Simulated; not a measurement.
# λ, α²F and ρ(T) of SrAgB in the AlB2 type

The plan: relax SrAgB in the AlB2 type, check its phonons, and, if the lattice is stable, compute its Eliashberg function and ρ(T).

Main program and level: unnamed code; DFT PBE, scalar-relativistic, plane waves, PAW.

The structure was built from a prototype and need not be the compound's stable phase.

## (1) The structure

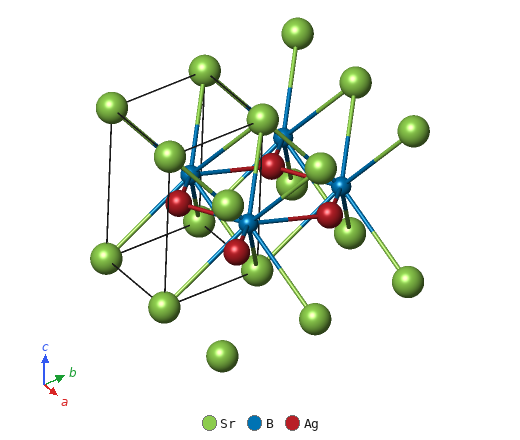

The starting structure, seen slightly off an axis (strontium green, boron blue, silver red). 2×2×1 cells are drawn. Bonds to atoms that aren't drawn are left out. Some periodic images of atoms are drawn too.

## (2) Rough relaxation

Large forces or a large pressure at the start call for a first relaxation with loose thresholds.

input.yaml

```yaml
crystal:
  lattice:
    - [4.45301, 0.0, 0.0]
    - [-2.2265, 3.85642, 0.0]
    - [0.0, 0.0, 4.67566]
  atoms:
    - { symbol: Sr, position: [0.0, 0.0, 0.0] }
    - { symbol: B, position: [0.33333333, 0.66666667, 0.5] }
    - { symbol: Ag, position: [0.66666667, 0.33333333, 0.5] }
kpoints:
  mp_grid: { grid: [6, 6, 4] }
hamiltonian:
  xc: pbe
scf:
  occupations: { method: gaussian, width: 0.1 }
output:
  forces: true
  stress: true
  eigenvalues: true
relax:
  adjacent_minimum: "off"
  f_tol: 0.05
  max_steps: 80
  cell: { stress_tol: 0.5 }
```

Run with:

```bash
$ dft run input.yaml --threads 4 --pin off --max-ram 10240MiB --backend cpu --events-out ev --progress --plain --runs-dir out
```

Numbers of over 12 decimals in the logs are rounded to 6 here.

What it wrote:

```text
The last accepted step is kept in <dir> (removed where the run ends without a failure and the disk answers)
Engine: dft, aarch64-unknown-linux-gnu
Pseudopotentials: kind: paw
Pseudopotential: Sr, paw, valence charge 10, recommended cutoff 420 eV (normal), Sr.paw
Pseudopotential: B, paw, valence charge 3, recommended cutoff 420 eV (normal), B.paw
Pseudopotential: Ag, paw, valence charge 19, recommended cutoff 420 eV (normal), Ag.paw
Functional definition: PBE
  parameter kappa = 0.804
  parameter beta = 0.066725
  exchange = pbe_x(kappa = kappa, mu = beta*pi^2/3)
  correlation = pbe_c(beta = beta)
Crystal: 3 atoms, lattice volume = 80.294 Å³
Basis set: ecut = 420 eV, 1545 PW (Γ), exchange–correlation on 60×60×64 points (8 copies of the dense FFT grid, shifted against one another)
Bands: 20, of which v1, the nominal top of the filled ones, is band 16 counted from 1 (15 counted from 0)
Symmetry: 12 space group operations
Space group: P-6m2 (ITA 187), of the structure as read, at distance tolerance 4.3e-5 Å
k-points: 21 of 144 (time reversal used)
Non-local potential: Sr, projectors of the file, l = 0: 3, l = 1: 2, l = 2: 2
Non-local potential: B, projectors of the file, l = 0: 2, l = 1: 2, l = 2: 1
Non-local potential: Ag, projectors of the file, l = 0: 3, l = 1: 2, l = 2: 2, l = 3: 1
PAW form: soft (Blöchl's): semilocal exchange-correlation on the pseudo side does not see the compensation charge
PAW one-centre angular grid: Sr, 110 points (default); XC on 64 Gauss nodes
PAW one-centre angular grid: B, 110 points (default); XC on 64 Gauss nodes
PAW one-centre angular grid: Ag, 590 points (default); XC on 64 Gauss nodes
Initial density: superposition of atomic densities (neutral atoms: chi_scale 0, normalization atom), corrected by the library's trained network
Initial wavefunctions: pseudopotential atomic-orbital guess
Functional: x = pbe(κ = 0.804, μ = 0.219515), c = pbe(β = 0.066725)
SCF iter   1: F=—  HF=-11289.022448 eV  |F-HF|=—  |Δ(HF+E_count)|=         —  Δρ=1.86e-3  dr2=7.47e-3  ethr=1.77e-3  ⟨swp⟩=6.2  Hψ=2305  notcnv=0
preconditioner: auto → Kerker (q_TF=auto, 2.340 Å⁻¹)  [metal: Δε(μ)=0.046 eV  Ē_g=10.006 eV  σ=0.100 eV  W_gap=0.25  n_scr=20 (ndim 8)  ℏωp=19.4 eV  f_vac=0.000  D(μ)=4.06/eV (n_scr^D=28)]
SCF iter   2: F=—  HF=-11289.023645 eV  |F-HF|=—  |Δ(HF+E_count)|=   1.20e-3  Δρ=1.41e-3  dr2=5.24e-3  ethr=2.33e-5  ⟨swp⟩=2.0  Hψ=710  notcnv=0
SCF iter   3: F=—  HF=-11289.023034 eV  |F-HF|=—  |Δ(HF+E_count)|=   6.10e-4  Δρ=1.18e-3  dr2=1.13e-3  ethr=1.64e-5  ⟨swp⟩=2.0  Hψ=566  notcnv=0
SCF iter   4: F=—  HF=-11289.022883 eV  |F-HF|=—  |Δ(HF+E_count)|=   1.51e-4  Δρ=5.82e-4  dr2=3.61e-4  ethr=3.53e-6  ⟨swp⟩=2.8  Hψ=734  notcnv=0
SCF iter   5: F=—  HF=-11289.022845 eV  |F-HF|=—  |Δ(HF+E_count)|=   3.89e-5  Δρ=1.86e-4  dr2=8.17e-5  ethr=1.13e-6  ⟨swp⟩=2.0  Hψ=589  notcnv=0
SCF iter   6: F=—  HF=-11289.022823 eV  |F-HF|=—  |Δ(HF+E_count)|=   2.16e-5  Δρ=5.36e-5  dr2=3.77e-6  ethr=2.55e-7  ⟨swp⟩=2.0  Hψ=484  notcnv=0
SCF iter   7: F=—  HF=-11289.022824 eV  |F-HF|=—  |Δ(HF+E_count)|=   1.31e-6  Δρ=1.46e-5  dr2=1.79e-7  ethr=1.18e-8  ⟨swp⟩=2.0  Hψ=587  notcnv=0
SCF iter   8: F=-11289.022824 eV  HF=-11289.022824 eV  |F-HF|=2.60e-8  |Δ(HF+E_count)|=   1.40e-7  Δρ=5.80e-6  dr2=4.43e-8  ethr=3.13e-10  ⟨swp⟩=6.8  Hψ=1932  notcnv=0
SCF 1 converged in 8 iterations: F = -11289.022824 eV  dr2 = 4.43e-8
  greatest PAW one-centre occupation: 1.001 electrons in one spin orbital (limit 2), on the Ag atom at site 2 (counted from 0), in its partial waves of l = 0
relax step   1: F+E_penalty+E_count = -11289.02282436 eV  Δ(F+E_penalty+E_count) = +0.000e0 eV  max|allowed force component| = 3.633e-17 eV/Å  Δτ_max = 0.0000 Å  P = -8.323 GPa  Ω = 80.294 Å³  (8 SCF iters, dr2 threshold 1.00e-7 eV, accepted)
Crystal: 3 atoms, lattice volume = 69.983 Å³
Basis set: ecut = 420 eV, 1353 PW (Γ), exchange–correlation on 60×60×64 points (8 copies of the dense FFT grid, shifted against one another)
Initial density: handed on by an earlier stage of this run
Initial wavefunctions: those handed on with the density
iter 1 solved again at ethr=1.82e-3 eV; its pass at ethr=3.10e-3 eV (dr2=5.81e-1 eV) is discarded
SCF iter   1: F=—  HF=-11289.615249 eV  |F-HF|=—  |Δ(HF+E_count)|=         —  Δρ=2.18e-2  dr2=5.83e-1  ethr=1.82e-3  ⟨swp⟩=1.0  Hψ=2749  notcnv=0
preconditioner: auto → Kerker (q_TF=auto, 2.395 Å⁻¹)  [metal: Δε(μ)=0.014 eV  Ē_g=10.137 eV  σ=0.100 eV  W_gap=0.08  n_scr=20 (ndim 8)  ℏωp=20.8 eV  f_vac=0.000  D(μ)=3.03/eV (n_scr^D=22)]
SCF iter   2: F=—  HF=-11289.498166 eV  |F-HF|=—  |Δ(HF+E_count)|=   1.17e-1  Δρ=7.06e-3  dr2=3.47e-2  ethr=1.82e-3  ⟨swp⟩=2.0  Hψ=648  notcnv=0
SCF iter   3: F=—  HF=-11289.489929 eV  |F-HF|=—  |Δ(HF+E_count)|=   8.24e-3  Δρ=3.48e-3  dr2=1.52e-2  ethr=1.09e-4  ⟨swp⟩=2.0  Hψ=848  notcnv=0
SCF iter   4: F=—  HF=-11289.484920 eV  |F-HF|=—  |Δ(HF+E_count)|=   5.01e-3  Δρ=8.37e-4  dr2=7.76e-4  ethr=4.74e-5  ⟨swp⟩=2.8  Hψ=709  notcnv=0  defer=1
SCF iter   5: F=—  HF=-11289.484721 eV  |F-HF|=—  |Δ(HF+E_count)|=   1.99e-4  Δρ=2.64e-4  dr2=5.38e-5  ethr=2.42e-6  ⟨swp⟩=2.7  Hψ=718  notcnv=0  defer=1
SCF iter   6: F=—  HF=-11289.484742 eV  |F-HF|=—  |Δ(HF+E_count)|=   2.14e-5  Δρ=5.17e-5  dr2=2.59e-6  ethr=1.68e-7  ⟨swp⟩=2.3  Hψ=647  notcnv=0  defer=1
SCF iter   7: F=—  HF=-11289.484743 eV  |F-HF|=—  |Δ(HF+E_count)|=   6.15e-7  Δρ=1.65e-5  dr2=3.53e-7  ethr=9.37e-10  ⟨swp⟩=8.0  Hψ=2125  notcnv=0
SCF iter   8: F=-11289.484743 eV  HF=-11289.484743 eV  |F-HF|=4.61e-9  |Δ(HF+E_count)|=   8.13e-9  Δρ=4.84e-6  dr2=3.31e-8  ethr=9.37e-10  ⟨swp⟩=5.0  Hψ=1509  notcnv=0
SCF 2 converged in 8 iterations: F = -11289.484743 eV  dr2 = 3.31e-8
relax step   2: F+E_penalty+E_count = -11289.48474300 eV  Δ(F+E_penalty+E_count) = -4.619e-1 eV  max|allowed force component| = 5.281e-17 eV/Å  Δτ_max = 0.0000 Å  P = -5.098 GPa  Ω = 69.983 Å³  energy of the carried Pulay correction = +2.522e-3 eV  (8 SCF iters, dr2 threshold 3.00e-7 eV, accepted)
Crystal: 3 atoms, lattice volume = 61.701 Å³
Basis set: ecut = 420 eV, 1215 PW (Γ), exchange–correlation on 60×60×64 points (8 copies of the dense FFT grid, shifted against one another)
iter 1 solved again at ethr=1.86e-3 eV; its pass at ethr=3.10e-3 eV (dr2=5.95e-1 eV) is discarded
SCF iter   1: F=—  HF=-11289.771656 eV  |F-HF|=—  |Δ(HF+E_count)|=         —  Δρ=2.43e-2  dr2=6.01e-1  ethr=1.86e-3  ⟨swp⟩=1.0  Hψ=2550  notcnv=0
preconditioner: auto → Kerker (q_TF=auto, 2.445 Å⁻¹)  [metal: Δε(μ)=0.026 eV  Ē_g=10.538 eV  σ=0.100 eV  W_gap=0.14  n_scr=20 (ndim 8)  ℏωp=22.2 eV  f_vac=0.000  D(μ)=3.19/eV (n_scr^D=22)]
SCF iter   2: F=—  HF=-11289.644378 eV  |F-HF|=—  |Δ(HF+E_count)|=   1.27e-1  Δρ=7.59e-3  dr2=3.65e-2  ethr=1.86e-3  ⟨swp⟩=2.0  Hψ=678  notcnv=0
SCF iter   3: F=—  HF=-11289.635745 eV  |F-HF|=—  |Δ(HF+E_count)|=   8.63e-3  Δρ=3.85e-3  dr2=1.39e-2  ethr=1.14e-4  ⟨swp⟩=1.1  Hψ=610  notcnv=0
SCF iter   4: F=—  HF=-11289.631388 eV  |F-HF|=—  |Δ(HF+E_count)|=   4.36e-3  Δρ=8.10e-4  dr2=6.49e-4  ethr=4.36e-5  ⟨swp⟩=2.0  Hψ=573  notcnv=0  defer=1
SCF iter   5: F=—  HF=-11289.631240 eV  |F-HF|=—  |Δ(HF+E_count)|=   1.48e-4  Δρ=2.47e-4  dr2=3.81e-5  ethr=2.03e-6  ⟨swp⟩=2.8  Hψ=728  notcnv=0  defer=1
SCF iter   6: F=—  HF=-11289.631244 eV  |F-HF|=—  |Δ(HF+E_count)|=   3.28e-6  Δρ=4.27e-5  dr2=1.19e-6  ethr=1.19e-7  ⟨swp⟩=2.6  Hψ=717  notcnv=0  defer=1
SCF iter   7: F=-11289.631244 eV  HF=-11289.631244 eV  |F-HF|=8.89e-9  |Δ(HF+E_count)|=   5.10e-7  Δρ=1.09e-5  dr2=1.24e-7  ethr=9.37e-10  ⟨swp⟩=8.0  Hψ=2057  notcnv=0
SCF 3 converged in 7 iterations: F = -11289.631244 eV  dr2 = 1.24e-7
relax step   3: F+E_penalty+E_count = -11289.63124410 eV  Δ(F+E_penalty+E_count) = -1.465e-1 eV  max|allowed force component| = 1.218e-16 eV/Å  Δτ_max = 0.0000 Å  P = +1.138 GPa  Ω = 61.701 Å³  energy of the carried Pulay correction = +4.824e-3 eV  (7 SCF iters, dr2 threshold 3.00e-7 eV, accepted)
[...]
relax step   4: F+E_penalty+E_count = -11289.66016144 eV  Δ(F+E_penalty+E_count) = -2.892e-2 eV  max|allowed force component| = 3.284e-16 eV/Å  Δτ_max = 0.0000 Å  P = +0.873 GPa  Ω = 62.205 Å³  energy of the carried Pulay correction = +4.699e-3 eV  (6 SCF iters, dr2 threshold 3.00e-7 eV, accepted)
[...]
relax step   5: F+E_penalty+E_count = -11289.66414245 eV  Δ(F+E_penalty+E_count) = -3.981e-3 eV  max|allowed force component| = 1.089e-16 eV/Å  Δτ_max = 0.0000 Å  P = -0.200 GPa  Ω = 63.466 Å³  energy of the carried Pulay correction = +4.348e-3 eV  (6 SCF iters, dr2 threshold 3.00e-7 eV, accepted)
Basis set: ecut = 420 eV, 1263 PW (Γ), exchange–correlation on 54×54×64 points (8 copies of the dense FFT grid, shifted against one another)
Initial wavefunctions: pseudopotential atomic-orbital guess (no wavefunctions were taken with the density)
iter 1 solved again at ethr=1.99e-6 eV; its pass at ethr=3.10e-3 eV (dr2=6.36e-4 eV) is discarded
SCF iter   1: F=—  HF=-11289.661588 eV  |F-HF|=—  |Δ(HF+E_count)|=         —  Δρ=3.20e-4  dr2=9.86e-6  ethr=1.99e-6  ⟨swp⟩=3.3  Hψ=3372  notcnv=0
preconditioner: auto → Kerker (q_TF=auto, 2.434 Å⁻¹)  [metal: Δε(μ)=0.058 eV  Ē_g=10.695 eV  σ=0.100 eV  W_gap=0.32  n_scr=20 (ndim 8)  ℏωp=21.9 eV  f_vac=0.000  D(μ)=2.70/eV (n_scr^D=22)]
SCF iter   2: F=—  HF=-11289.661597 eV  |F-HF|=—  |Δ(HF+E_count)|=   8.82e-6  Δρ=1.62e-4  dr2=3.27e-6  ethr=3.08e-8  ⟨swp⟩=2.0  Hψ=745  notcnv=0
SCF iter   3: F=—  HF=-11289.661612 eV  |F-HF|=—  |Δ(HF+E_count)|=   1.45e-5  Δρ=5.31e-5  dr2=2.66e-7  ethr=1.02e-8  ⟨swp⟩=2.0  Hψ=531  notcnv=0
SCF iter   4: F=—  HF=-11289.661612 eV  |F-HF|=—  |Δ(HF+E_count)|=   6.16e-7  Δρ=4.57e-6  dr2=9.95e-9  ethr=8.30e-10  ⟨swp⟩=2.0  Hψ=752  notcnv=0
SCF iter   5: F=-11289.661612 eV  HF=-11289.661612 eV  |F-HF|=6.18e-11  |Δ(HF+E_count)|=   4.68e-9  Δρ=9.31e-7  dr2=9.34e-10  ethr=9.37e-12  ⟨swp⟩=6.0  Hψ=1943  notcnv=0
SCF 6 converged in 5 iterations: F = -11289.661612 eV  dr2 = 9.34e-10
relax step   6: F+E_penalty+E_count = -11289.66161234 eV  Δ(F+E_penalty+E_count) = +2.530e-3 eV  max|allowed force component| = 1.615e-16 eV/Å  Δτ_max = 0.0000 Å  P = -0.228 GPa  Ω = 63.466 Å³  stress off target by 4.71e-1 GPa  SCF on the basis re-selected at this cell (its energy is not comparable with the rows above)  (5 SCF iters)
basis re-selected at this cell: Δ(F+E_penalty+E_count) = +2.530e-3 eV, ΔP = -0.028 GPa vs the last step (what re-selecting the basis moved, of the pressure what is left beyond the Pulay correction that the steps carried, after the strain that the cell walked since its last selection, with what the two solves' SCF thresholds leave and, on support functions, any second-order correction that the steps lacked; it is no measure of the basis error at this ecutwfc). The dense FFT grid was sized anew with the basis: this SCF ran on 27×27×32 points, the steps before it on 30×30×32, so part of this shift can come from that change (see relax.cell in the input reference). [rest of the remark cut]
SCF converged after 5 iterations
Free energy (F): -11289.661612 eV
Harris-Foulkes:  -11289.661612 eV  (|F-HF|=6.18e-11)
Internal energy: -11289.648119 eV  (E = F + TS)
E sigma→0 (E₀):  -11289.654866 eV
Entropy (-TS):   -0.013493 eV (-4.498 meV/atom)
Fermi energy:    10.138921 eV
--- Per-component energies (eV) ---
  E_band       = -443.187745
  E_kinetic    = 813.127239
  E_local      = -3926.160566  (includes V_loc(G=0)·N_el)
  E_nonlocal   = 291.970295
  E_hartree    = 1630.969470
  E_xc         = -388.877274
  E_vxc        = -433.237255  (∫ρ·V_xc dr)
  E_paw        = -6672.475672  (= ΣΔE_a)
  E_vpaw       = -450.827529  (= ΣTr[D̂ρ^β])
  E_aug_tail   = 0.000304  (compensation charges beyond the density's cutoff)
  E_ewald      = -3038.201915
  E_smearing   = -0.013493  (= −TS)
  E_closure    = 0.000000  (closes the sum)
  Σ components = -11289.661612   (vs F -11289.661612, Δ=0.00e0)
--- Forces (eV/Å), atoms counted from 1 ---
  atom   1  Sr     0.00000000     0.00000000     0.00000000
  atom   2  B     -0.00000000    -0.00000000    -0.00000000
  atom   3  Ag     0.00000000     0.00000000     0.00000000
  max |Σ_I F_I| component: 1.82e-16 eV/Å
--- Stress (GPa, compression-positive) ---
       -0.107109      -0.000000      -0.000000
       -0.000000      -0.107109       0.000000
       -0.000000       0.000000      -0.470759
  P = ⅓ Tr σ = -0.2283 GPa (-2.283 kbar)
--- Band table (eV; the first three rows and the last of 21) ---
  k-point 0: bands = [... 12 lower, 5.1927, 5.1927, 9.7503, 11.2502, 11.9931, 11.9931, 13.7563, 15.1334]
  k-point 1: bands = [... 12 lower, 5.1844, 5.1844, 8.1748, 12.3524, 12.3524, 12.4596, 14.2831, 14.3993]
  k-point 2: bands = [... 12 lower, 5.1731, 5.6245, 6.8741, 12.9744, 12.9744, 13.1506, 13.8825, 13.8825]
  k-point 20: bands = [... 12 lower, 5.0244, 6.7815, 6.9387, 8.7720, 10.1021, 10.9396, 15.5879, 15.6285]
--- Relaxed structure (5 steps of the walk, 5 accepted, 1 SCFs on fresh bases) ---
  F+E_penalty+E_count = -11289.66161234 eV   max|allowed force component| = 1.615e-16 eV/Å   (the final SCF, on the basis selected at the relaxed cell)
  cell:  # Å, volume = 63.4656 Å³
    - [3.964699, -2.570193767512755e-6, 0]
    - [-1.982347, 3.433531, -8.03101378068346e-18]
    - [0, -9.737081773898715e-18, 4.662164]
  atoms:
    - { symbol: Sr, position: [0, 0, 0] }
    - { symbol: B, position: [0.333333, 0.666667, 0.5] }
    - { symbol: Ag, position: [0.666667, 0.333333, 0.5] }
```

Run time: 9.6 s. Hardware: 4 threads of Arm Neoverse V1, shared host; peak memory 0.4 GiB; 29 s of CPU time.

The steps of the relaxation:

```csv
step,energy less that of the first step (eV),largest force component (eV/Å),pressure (GPa),volume (Å³)
1,0.0000,0.0000,-8.32,80.29
2,-0.4619,0.0000,-5.10,69.98
3,-0.6084,0.0000,1.14,61.70
4,-0.6373,0.0000,0.87,62.20
5,-0.6413,0.0000,-0.20,63.47
6*,-0.6388,0.0000,-0.23,63.47
```

Relaxation steps marked * repeat the geometry before them on a plane-wave basis chosen anew for their cell, so energy and pressure can jump there.

Forces are held to the 12 operations that the run works with; a distortion that breaks them can't arise in this run.

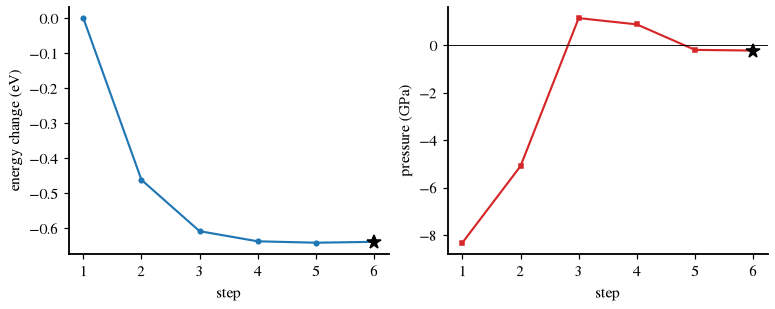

Energy and pressure along the relaxation. Stars mark steps on a basis chosen anew.

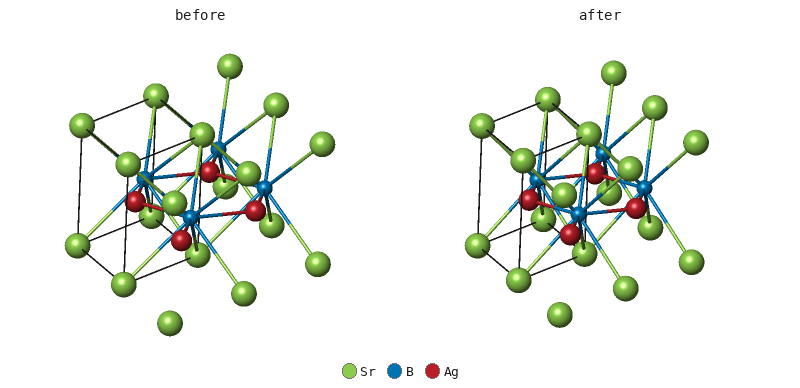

Before and after, at one scale. Bonds to atoms that aren't drawn are left out.

```csv
"conventional cell, symmetrised",before,after,change
a (Å),4.453,3.965,-11.0 %
b (Å),4.453,3.965,-11.0 %
c (Å),4.676,4.662,-0.3 %
volume (Å³/atom),26.76,21.16,-21.0 %
```

Final coordinates:

```xyz
3
Lattice="3.9647 0.0000 0.0000 -1.9823 3.4335 0.0000 0.0000 0.0000 4.6622" Properties=species:S:1:pos:R:3 pbc="T T T"
Sr    0.0000    0.0000    0.0000
B     0.0000    2.2890    2.3311
Ag    1.9824    1.1445    2.3311
```

Numbers from this step:

| Item | Value |
| --- | --- |
| pressure | -0.2283 GPa |
| volume per atom | 21.16 Å³ |
| metallic on mesh | yes |
| gap on the k-mesh | 0 eV |

The largest force is now zero by symmetry and the largest stress component 0.47 GPa.

## (3) Relaxing cell and atoms

Lattice constant and positions set the bands and the force constants, so the cell is relaxed first.

input.yaml, the sections that differ from step 2:

```yaml
crystal:
  lattice:
    - [3.9646985486, -2.5702e-06, 0.0]
    - [-1.9823470485, 3.4335309465, 0.0]
    - [0.0, 0.0, 4.6621640719]
  atoms:
    - { symbol: Sr, position: [0.0, 0.0, 0.0] }
    - { symbol: B, position: [0.3333333333, 0.6666666667, 0.5] }
    - { symbol: Ag, position: [0.6666666667, 0.3333333333, 0.5] }
kpoints:
  mp_grid: { grid: [9, 9, 6] }
relax:
  adjacent_minimum: "off"
  f_tol: 0.005
  max_steps: 80
  cell: { stress_tol: 0.05 }
# hamiltonian, scf, output: as in step 2
```

What it wrote:

```text
[the first part of the log is left out]
  E_vxc        = -433.212518  (∫ρ·V_xc dr)
  E_paw        = -6672.597074  (= ΣΔE_a)
  E_vpaw       = -451.017669  (= ΣTr[D̂ρ^β])
  E_aug_tail   = 0.000308  (compensation charges beyond the density's cutoff)
  E_ewald      = -3051.359071
  E_smearing   = -0.014470  (= −TS)
  E_closure    = -0.000000  (closes the sum)
  Σ components = -11289.621309   (vs F -11289.621309, Δ=0.00e0)
[...]
--- Stress (GPa, compression-positive) ---
       -0.013484       0.000000      -0.000000
       -0.000000      -0.013484       0.000000
       -0.000000       0.000000      -0.043356
  P = ⅓ Tr σ = -0.0234 GPa (-0.234 kbar)
--- Band table (eV; the first three rows and the last of 48) ---
[...]
--- Relaxed structure (4 steps of the walk, 4 accepted, 1 SCFs on fresh bases) ---
[...]
cell:  # Å, volume = 63.1094 Å³
    - [4.017850, -2.6046223085626476e-6, 1.3455951718392445e-18]
    - [-2.008923, 3.479561, -6.727968304863747e-19]
    - [1.5823108336239446e-18, 0, 4.514149]
  atoms:
    - { symbol: Sr, position: [0, 0, 0] }
    - { symbol: B, position: [0.333333, 0.666667, 0.500000] }
    - { symbol: Ag, position: [0.666667, 0.333333, 0.500000] }
```

Wall time 11 s (4 threads); peak memory 0.43 GiB.

Relaxation path:

```csv
step,energy less that of the first step (eV),largest force component (eV/Å),pressure (GPa),volume (Å³)
1,0.0000,0.0000,-0.14,63.47
2,-0.0056,0.0000,0.37,62.82
3,-0.0072,0.0000,-0.43,63.55
4,-0.0080,0.0000,-0.02,63.11
5,-0.0080,0.0000,-0.02,63.11
```

The log counts 1 steps on a newly chosen plane-wave basis, not all of them marked here; energy and pressure can jump at such steps.

```csv
"conventional cell, symmetrised",before,after,change
a (Å),3.965,4.018,+1.3 %
b (Å),3.965,4.018,+1.3 %
c (Å),4.662,4.514,-3.2 %
volume (Å³/atom),21.16,21.04,-0.6 %
```

Final coordinates:

```cif
data_structure
_symmetry_space_group_name_H-M 'P 1'
_symmetry_Int_Tables_number 1
_cell_length_a 4.0178
_cell_length_b 4.0178
_cell_length_c 4.5141
_cell_angle_alpha 90.000
_cell_angle_beta 90.000
_cell_angle_gamma 120.000
_cell_volume 63.11
loop_
_atom_site_label
_atom_site_type_symbol
_atom_site_fract_x
_atom_site_fract_y
_atom_site_fract_z
_atom_site_occupancy
Sr1 Sr 0.00000 0.00000 0.00000 1
B2 B 0.33333 0.66667 0.50000 1
Ag3 Ag 0.66667 0.33333 0.50000 1
```

This step gave:

```yaml
pressure: -0.02344 GPa
volume_per_atom: 21.04 Å³
```

The largest force is now zero by symmetry and the largest stress component 0.043 GPa.

(Continued in part 2 of 3.)

[Logs are printed without paths, hosts, clocks, repeated set-up lines and the standing remarks that a program may print on its own settings, such as how far it seeks lower states.]

[Hosts, paths, dates, database ids (printed as entryN), source tags and the programs' standing remarks are cut or masked in the printed files.]
